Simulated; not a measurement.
## Geometry relaxation of Cd$_{3}$HgTe$_{4}$ (part 1 of 2)

- system: Cd$_{3}$HgTe$_{4}$ (P-43m, 8 atoms in the cell)
- method: DFT PBE, scalar-relativistic, plane waves, PAW, no spin polarisation

The structure was made by a generator, so it may or may not be a known phase.

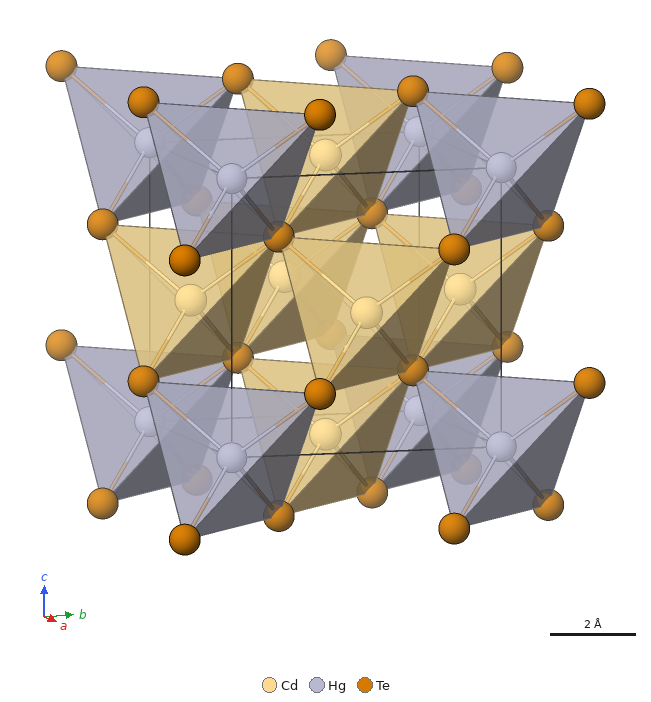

The structure as given in the input (polyhedral view of the cell of the calculation, seen slightly off an axis; polyhedra are completed across the faces of the cell). An atom can appear more than once, as a periodic image.

**Key numbers**

- outcome: converged
- space group (tolerance 0.01 Å): P-43m (215)
- electrons treated: 144
- free energy: −66499.7441 eV
- Fermi energy: 6.901 eV
- gap on the k-point mesh: 0.19 eV
- pressure: 0.00 GPa
- final volume: 290.97 Å³
- largest force (length of the vector) at the end: under 0.001 eV/Å
- final cell: a = 6.626 Å, b = 6.626 Å, c = 6.626 Å, α = 90.00°, β = 90.00°, γ = 90.00°
- hardware: 4 threads of AMD EPYC (Zen 5), 32 GiB of memory available, shared host
- wall time: 18 s (CPU time 69 s)
- peak memory: 1.1 GiB

**Remarks**

Spin–orbit coupling is left out, which matters for Hg.

**Input**
```yaml
crystal:
  lattice:
    - [6.6293392, 0.0, 0.0]
    - [0.0, 6.6293392, 0.0]
    - [0.0, 0.0, 6.6293392]
  atoms:
    - { symbol: Cd, position: [0.0, 0.5, 0.5] }
    - { symbol: Cd, position: [0.5, 0.0, 0.5] }
    - { symbol: Cd, position: [0.5, 0.5, 0.0] }
    - { symbol: Hg, position: [0.0, 0.0, 0.0] }
    - { symbol: Te, position: [0.749052, 0.749052, 0.250948] }
    - { symbol: Te, position: [0.749052, 0.250948, 0.749052] }
    - { symbol: Te, position: [0.250948, 0.749052, 0.749052] }
    - { symbol: Te, position: [0.250948, 0.250948, 0.250948] }
basis:
  ecutwfc: 420
kpoints:
  mp_grid: { grid: [6, 6, 6] }
hamiltonian:
  xc: pbe
scf:
  occupations: { method: gaussian, width: 0.01 }
output:
  forces: true
  stress: true
  eigenvalues: true
relax:
  adjacent_minimum: "off"
  f_tol: 0.001
  max_steps: 60
  cell: { stress_tol: 0.01 }
```

Command:
```bash
dft run input.yaml --threads 4 --pin off --max-ram 8192MiB --backend cpu --events-out ev --progress --plain --runs-dir out
```

**The program's output**
```
Engine: dft, x86_64-unknown-linux-gnu
Pseudopotentials: kind: paw
Pseudopotential: Cd, paw, valence charge 20, recommended cutoff 420 eV (normal), Cd.paw
Pseudopotential: Hg, paw, valence charge 20, recommended cutoff 420 eV (normal), Hg.paw
Pseudopotential: Te, paw, valence charge 16, recommended cutoff 420 eV (normal), Te.paw
Functional definition: PBE
  parameter kappa = 0.804
  parameter beta = 0.06672455060314922
  exchange = pbe_x(kappa = kappa, mu = beta*pi^2/3)
  correlation = pbe_c(beta = beta)
Crystal: 8 atoms, lattice volume = 291.347 Å³
Basis set: ecut = 420 eV, 5695 PW (Γ), exchange–correlation on 90×90×90 points (8 copies of the dense FFT grid, shifted against one another)
Bands: 87, of which v1, the nominal top of the filled ones, is band 72 counted from 1 (71 counted from 0)
Symmetry: 24 space group operations
Space group: P-43m (ITA 215), of the structure as read, at distance tolerance 6.6e-5 Å
k-points: 20 of 216 (time reversal used)
Non-local potential: Cd, projectors of the file, l = 0: 3, l = 1: 2, l = 2: 2, l = 3: 1
Non-local potential: Hg, projectors of the file, l = 0: 3, l = 1: 2, l = 2: 2, l = 3: 1
Non-local potential: Te, projectors of the file, l = 0: 2, l = 1: 2, l = 2: 2, l = 3: 2
PAW form: soft (Blöchl's): semilocal exchange-correlation on the pseudo side does not see the compensation charge
PAW one-centre angular grid: Cd, 590 points (default); XC on 64 Gauss nodes
PAW one-centre angular grid: Hg, 590 points (default); XC on 64 Gauss nodes
PAW one-centre angular grid: Te, 590 points (default); XC on 64 Gauss nodes
Initial density: superposition of atomic densities (neutral atoms: chi_scale 0, normalization atom), corrected by the library's trained network
Initial wavefunctions: pseudopotential atomic-orbital guess
Functional: x = pbe(κ = 0.804, μ = 0.2195149727645171), c = pbe(β = 0.06672455060314922)
SCF iter   1: F=—  HF=-66499.744553 eV  |F-HF|=—  |Δ(HF+E_count)|=         —  Δρ=1.29e-3  dr2=1.20e-2  ethr=1.77e-3  ⟨swp⟩=6.5  Hψ=6514  notcnv=0  defer=25
preconditioner: auto → Resta (q_TF=auto, 2.426 Å⁻¹)  ε∞=3.9  [insulator: Δε(μ)=0.159 eV  Ē_g=10.767 eV  σ=0.010 eV  W_gap=1.00  n_scr=80 (ndim 8)  ℏωp=18.5 eV  f_vac=0.208  D(μ)=0.00/eV (n_scr^D=0)  ε∞_Penn≈3.9]
SCF iter   2: F=—  HF=-66499.743780 eV  |F-HF|=—  |Δ(HF+E_count)|=   7.73e-4  Δρ=7.25e-4  dr2=3.40e-3  ethr=8.35e-6  ⟨swp⟩=3.0  Hψ=2921  notcnv=0  defer=188
SCF iter   3: F=—  HF=-66499.743819 eV  |F-HF|=—  |Δ(HF+E_count)|=   3.90e-5  Δρ=3.10e-4  dr2=2.27e-4  ethr=2.36e-6  ⟨swp⟩=2.0  Hψ=2384  notcnv=0  defer=188
SCF iter   4: F=—  HF=-66499.743860 eV  |F-HF|=—  |Δ(HF+E_count)|=   4.07e-5  Δρ=9.85e-5  dr2=5.20e-5  ethr=1.57e-7  ⟨swp⟩=2.0  Hψ=2904  notcnv=0  defer=188
SCF iter   5: F=—  HF=-66499.743938 eV  |F-HF|=—  |Δ(HF+E_count)|=   7.84e-5  Δρ=3.73e-5  dr2=7.57e-6  ethr=3.61e-8  ⟨swp⟩=2.0  Hψ=2323  notcnv=0  defer=188
SCF iter   6: F=—  HF=-66499.743951 eV  |F-HF|=—  |Δ(HF+E_count)|=   1.25e-5  Δρ=1.55e-5  dr2=7.06e-7  ethr=5.25e-9  ⟨swp⟩=2.0  Hψ=2272  notcnv=0  defer=188
SCF iter   7: F=-66499.743952 eV  HF=-66499.743952 eV  |F-HF|=1.13e-7  |Δ(HF+E_count)|=   8.81e-7  Δρ=5.87e-6  dr2=9.15e-8  ethr=6.94e-11  ⟨swp⟩=9.8  Hψ=9076  notcnv=0
SCF 1 converged in 7 iterations: F = -66499.743952 eV  dr2 = 9.15e-8
  greatest PAW one-centre occupation: 1.000 electrons in one spin orbital (limit 2), on the Hg atom at site 3 (counted from 0), in its partial waves of l = 0
relax step   1: F+E_penalty+E_count = -66499.74395189 eV  Δ(F+E_penalty+E_count) = +0.000e0 eV  max|allowed force component| = 9.606e-4 eV/Å  Δτ_max = 0.0000 Å  P = -0.045 GPa  Ω = 291.347 Å³  (7 SCF iters, dr2 threshold 1.00e-7 eV, accepted)
Crystal: 8 atoms, lattice volume = 290.774 Å³
Initial density: handed on by an earlier stage of this run
Initial wavefunctions: those handed on with the density
iter 1 solved again at ethr=2.88e-8 eV; its pass at ethr=3.10e-3 eV (dr2=4.14e-5 eV) is discarded
SCF iter   1: F=—  HF=-66499.744132 eV  |F-HF|=—  |Δ(HF+E_count)|=         —  Δρ=6.09e-5  dr2=2.77e-5  ethr=2.88e-8  ⟨swp⟩=3.0  Hψ=7365  notcnv=0
preconditioner: auto → Resta (q_TF=auto, 2.427 Å⁻¹)  ε∞=3.9  [insulator: Δε(μ)=0.187 eV  Ē_g=10.762 eV  σ=0.010 eV  W_gap=1.00  n_scr=80 (ndim 8)  ℏωp=18.5 eV  f_vac=0.206  D(μ)=0.00/eV (n_scr^D=0)  ε∞_Penn≈3.9]
SCF iter   2: F=—  HF=-66499.744144 eV  |F-HF|=—  |Δ(HF+E_count)|=   1.19e-5  Δρ=2.45e-5  dr2=3.36e-6  ethr=1.92e-8  ⟨swp⟩=2.0  Hψ=2080  notcnv=0
SCF iter   3: F=—  HF=-66499.744109 eV  |F-HF|=—  |Δ(HF+E_count)|=   3.47e-5  Δρ=9.49e-6  dr2=4.13e-7  ethr=2.33e-9  ⟨swp⟩=2.0  Hψ=2337  notcnv=0
SCF iter   4: F=—  HF=-66499.744109 eV  |F-HF|=—  |Δ(HF+E_count)|=   1.05e-8  Δρ=2.30e-6  dr2=3.59e-8  ethr=2.87e-10  ⟨swp⟩=2.0  Hψ=2459  notcnv=0
SCF iter   5: F=-66499.744109 eV  HF=-66499.744109 eV  |F-HF|=4.25e-9  |Δ(HF+E_count)|=   2.30e-8  Δρ=8.09e-7  dr2=2.55e-9  ethr=3.53e-12  ⟨swp⟩=5.4  Hψ=6166  notcnv=0
SCF 2 converged in 5 iterations: F = -66499.744109 eV  dr2 = 2.55e-9
relax step   2: F+E_penalty+E_count = -66499.74410896 eV  Δ(F+E_penalty+E_count) = -1.571e-4 eV  max|allowed force component| = 1.090e-3 eV/Å  Δτ_max = 0.0005 Å  P = +0.023 GPa  Ω = 290.774 Å³  energy of the carried Pulay correction = +1.183e-4 eV  (5 SCF iters, dr2 threshold 5.09e-9 eV, accepted)
Crystal: 8 atoms, lattice volume = 290.968 Å³
iter 1 solved again at ethr=3.40e-9 eV; its pass at ethr=3.10e-3 eV (dr2=4.90e-6 eV) is discarded
SCF iter   1: F=—  HF=-66499.744046 eV  |F-HF|=—  |Δ(HF+E_count)|=         —  Δρ=2.16e-5  dr2=3.48e-6  ethr=3.40e-9  ⟨swp⟩=3.0  Hψ=7086  notcnv=0
preconditioner: auto → Resta (q_TF=auto, 2.426 Å⁻¹)  ε∞=3.9  [insulator: Δε(μ)=0.185 eV  Ē_g=10.760 eV  σ=0.010 eV  W_gap=1.00  n_scr=80 (ndim 8)  ℏωp=18.5 eV  f_vac=0.206  D(μ)=0.00/eV (n_scr^D=0)  ε∞_Penn≈3.9]
SCF iter   2: F=—  HF=-66499.744084 eV  |F-HF|=—  |Δ(HF+E_count)|=   3.82e-5  Δρ=8.91e-6  dr2=4.15e-7  ethr=2.41e-9  ⟨swp⟩=2.0  Hψ=2080  notcnv=0
SCF iter   3: F=—  HF=-66499.744084 eV  |F-HF|=—  |Δ(HF+E_count)|=   8.47e-8  Δρ=3.42e-6  dr2=5.14e-8  ethr=2.88e-10  ⟨swp⟩=2.0  Hψ=2336  notcnv=0
SCF iter   4: F=—  HF=-66499.744084 eV  |F-HF|=—  |Δ(HF+E_count)|=   3.30e-9  Δρ=8.36e-7  dr2=4.64e-9  ethr=3.57e-11  ⟨swp⟩=2.0  Hψ=2459  notcnv=0
SCF iter   5: F=-66499.744084 eV  HF=-66499.744084 eV  |F-HF|=5.82e-10  |Δ(HF+E_count)|=   3.29e-9  Δρ=2.92e-7  dr2=3.39e-10  ethr=1.00e-12  ⟨swp⟩=5.2  Hψ=5750  notcnv=0
SCF 3 converged in 5 iterations: F = -66499.744084 eV  dr2 = 3.39e-10
relax step   3: F+E_penalty+E_count = -66499.74408410 eV  Δ(F+E_penalty+E_count) = +2.486e-5 eV  max|allowed force component| = 1.026e-4 eV/Å  Δτ_max = 0.0003 Å  P = +0.000 GPa  Ω = 290.968 Å³  energy of the carried Pulay correction = +7.814e-5 eV  (5 SCF iters, dr2 threshold 1.36e-9 eV, accepted)
Initial wavefunctions: pseudopotential atomic-orbital guess (no wavefunctions were taken with the density)
iter 1 solved again at ethr=1.60e-7 eV; its pass at ethr=3.10e-3 eV (dr2=2.30e-4 eV) is discarded
SCF iter   1: F=—  HF=-66499.744083 eV  |F-HF|=—  |Δ(HF+E_count)|=         —  Δρ=9.03e-7  dr2=1.16e-9  ethr=1.60e-7  ⟨swp⟩=4.7  Hψ=11836  notcnv=0
eigensolver tolerance schedule: the retry pair's looser diagonalisation over-reported the residual by 197304.51 of it (diagonalisation noise at an unbounded share of the residual, at the tolerance the schedule requests for it); recorded, not acted on — ethr = c·dr2/N_el stays at c = 1.0e-1
SCF iter   2: F=—  HF=-66499.744065 eV  |F-HF|=—  |Δ(HF+E_count)|=   1.80e-5  Δρ=4.11e-7  dr2=2.34e-10  ethr=1.00e-12  ⟨swp⟩=4.0  Hψ=5067  notcnv=0
SCF iter   3: F=—  HF=-66499.744065 eV  |F-HF|=—  |Δ(HF+E_count)|=  2.47e-10  Δρ=1.99e-7  dr2=8.68e-11  ethr=1.00e-12  ⟨swp⟩=1.0  Hψ=1740  notcnv=0
SCF iter   4: F=—  HF=-66499.744065 eV  |F-HF|=—  |Δ(HF+E_count)|=  2.18e-10  Δρ=5.94e-8  dr2=1.94e-11  ethr=1.00e-12  ⟨swp⟩=1.1  Hψ=1743  notcnv=0
SCF iter   5: F=-66499.744065 eV  HF=-66499.744065 eV  |F-HF|=1.46e-11  |Δ(HF+E_count)|=  7.28e-11  Δρ=3.61e-8  dr2=2.63e-12  ethr=1.00e-12  ⟨swp⟩=5.0  Hψ=7018  notcnv=0
SCF 4 converged in 5 iterations: F = -66499.744065 eV  dr2 = 2.63e-12
relax step   4: F+E_penalty+E_count = -66499.74406503 eV  Δ(F+E_penalty+E_count) = +1.907e-5 eV  max|allowed force component| = 1.031e-4 eV/Å  Δτ_max = 0.0000 Å  P = +0.000 GPa  Ω = 290.968 Å³  stress off target by 1.06e-4 GPa  SCF on the basis re-selected at this cell (its energy is not comparable with the rows above)  (5 SCF iters)
```

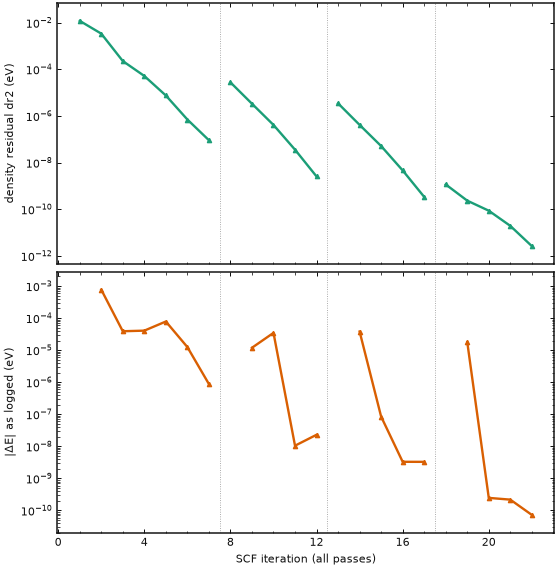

Convergence of the self-consistent field: density residual dr2 and size of the energy change against the SCF iteration. The dotted lines part the SCF passes of the relaxation: geometry steps, rejected trials and re-solves on a re-selected basis. The passes take 7, 5, 5 and 5 iterations.

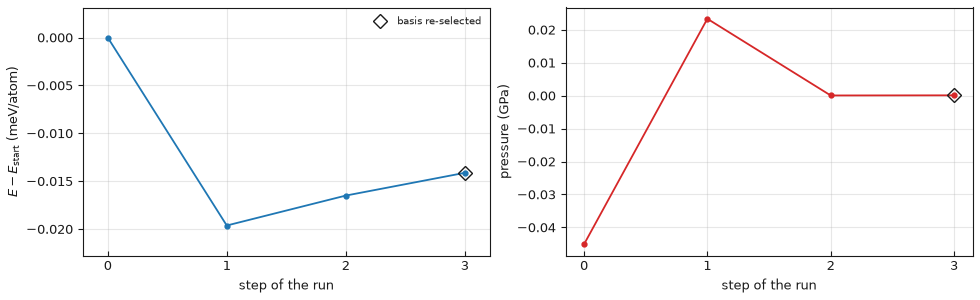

Progress of the relaxation, step by step (the first geometry is step 0 here and step 1 in the log). No atom moves by more than 0.005 Å relative to the cell. Cell: a = b = c 6.629 → 6.626 Å (0.0 %). Volume −0.1 %. The space group stays P-43m (No. 215). The energy falls by next to nothing (0.0 meV per atom) in 2 geometry steps. Largest force component: 0.00096 eV/Å at the start, 0.0001 eV/Å at the end. The pressure goes from −0.05 to 0.00 GPa. A last SCF at the same geometry on a re-selected plane-wave basis shifts the energy by +0.0 meV per atom.

```
basis re-selected at this cell: Δ(F+E_penalty+E_count) = +1.907e-5 eV, ΔP = +0.000 GPa vs the last step (what re-selecting the basis moved, of the pressure what is left beyond the Pulay correction that the steps carried, after the strain that the cell walked since its last selection, with what the two solves' SCF thresholds leave and, on support functions, any second-order correction that the steps lacked; it is no measure of the basis error at this ecutwfc). This SCF's stress stands 1.06e-4 GPa from its target on what of the cell is left free (relax.cell.stress_tol is 1.00e-2 GPa) and its largest allowed force component is 1.03e-4 eV/Å (relax.f_tol is 1.00e-3 eV/Å): within both
SCF converged after 5 iterations
Free energy (F): -66499.744065 eV
Harris-Foulkes:  -66499.744065 eV  (|F-HF|=1.46e-11)
Internal energy: -66499.744065 eV  (E = F + TS)
E sigma→0 (E₀):  -66499.744065 eV
Fermi energy:    6.900745 eV
--- Per-component energies (eV) ---
  E_band       = -3252.202727
  E_kinetic    = 2836.358800
  E_local      = -21655.353573  (includes V_loc(G=0)·N_el)
  E_nonlocal   = -1067.883953
  E_hartree    = 10779.210406
  E_xc         = -1245.198876
  E_vxc        = -1340.173770  (∫ρ·V_xc dr)
  E_paw        = -40844.809150  (= ΣΔE_a)
  E_vpaw       = -3583.571492  (= ΣTr[D̂ρ^β])
  E_aug_tail   = 0.000197  (compensation charges beyond the density's cutoff)
  E_ewald      = -15302.067917
  E_smearing   = -0.000000  (= −TS)
  E_closure    = -0.000000  (closes the sum)
  Σ components = -66499.744065   (vs F -66499.744065, Δ=0.00e0)
```
